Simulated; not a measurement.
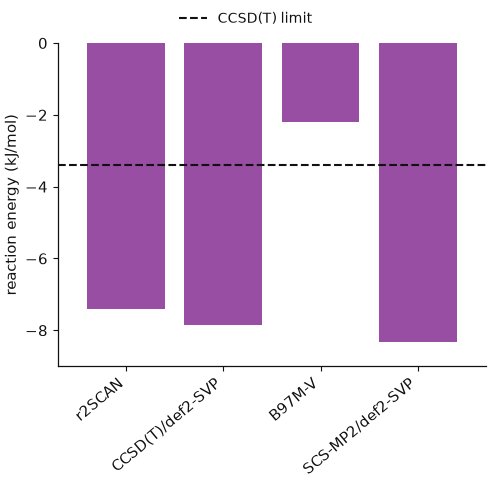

Electronic reaction energy of CHBF₄O (FBOC(F)(F)F) + NH₃ (N) → BNH₃F (NBF) + CHF₃O (OC(F)(F)F) (SMILES in brackets) at several levels (functionals in def2-TZVPP unless a basis is named), isolated molecules at PBE0-D4 triple-zeta geometries, minima by their frequencies, no zero-point or thermal terms. The line is frozen-core CCSD(T) at the basis limit (MP2 extrapolated from triple and quadruple zeta, plus CCSD(T) less MP2 in a smaller set). No dispersion term is added to r2SCAN. The distance of CCSD(T)/def2-SVP and SCS-MP2/def2-SVP to the limit includes basis error.

Question: Which level comes closest to the line (CCSD(T) limit), and which misses most?

Answer: Closest B97M-V (−2.2 kJ/mol), against −3.4 kJ/mol; farthest SCS-MP2/def2-SVP (−8.3 kJ/mol).

Question: What range do the values span, the line included?

Answer: From −8.3 kJ/mol (SCS-MP2/def2-SVP) to −2.2 kJ/mol (B97M-V).

Note: one conformer of each flexible molecule.
